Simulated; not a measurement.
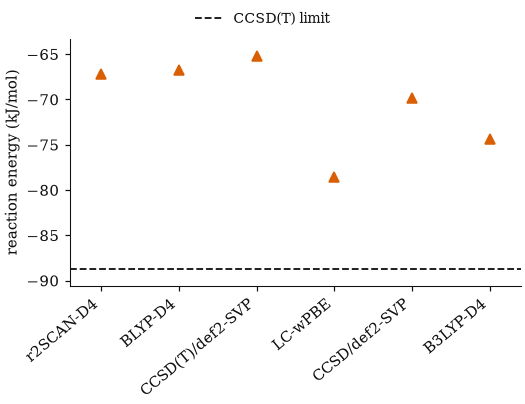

Electronic reaction energy of CH₂ClFOSi (FC1(Cl)O[SiH2]1) + H₂ ([H][H]) → CH₃ClOSi (ClC1O[SiH2]1) + HF (F) (SMILES in brackets) at several levels (functionals in def2-TZVPP unless a basis is named), isolated molecules at PBE0-D4 triple-zeta geometries, minima by their frequencies, no zero-point or thermal terms. The line is frozen-core CCSD(T) at the basis limit (MP2 extrapolated from triple and quadruple zeta, plus CCSD(T) less MP2 in a smaller set). No dispersion term is added to LC-wPBE. The distance of CCSD(T)/def2-SVP and CCSD/def2-SVP to the limit includes basis error.

> What range do the values span, the line included?

From −88.7 kJ/mol (CCSD(T) limit) to −65.2 kJ/mol (CCSD(T)/def2-SVP).

> Give the values.

| level | kJ/mol | less CCSD(T) limit |
| --- | --- | --- |
| r2SCAN-D4 | −67.2 | 21.5 |
| BLYP-D4 | −66.8 | 21.9 |
| CCSD(T)/def2-SVP | −65.2 | 23.5 |
| LC-wPBE | −78.6 | 10.1 |
| CCSD/def2-SVP | −69.8 | 18.9 |
| B3LYP-D4 | −74.4 | 14.3 |
| CCSD(T) limit | −88.7 | 0.0 |
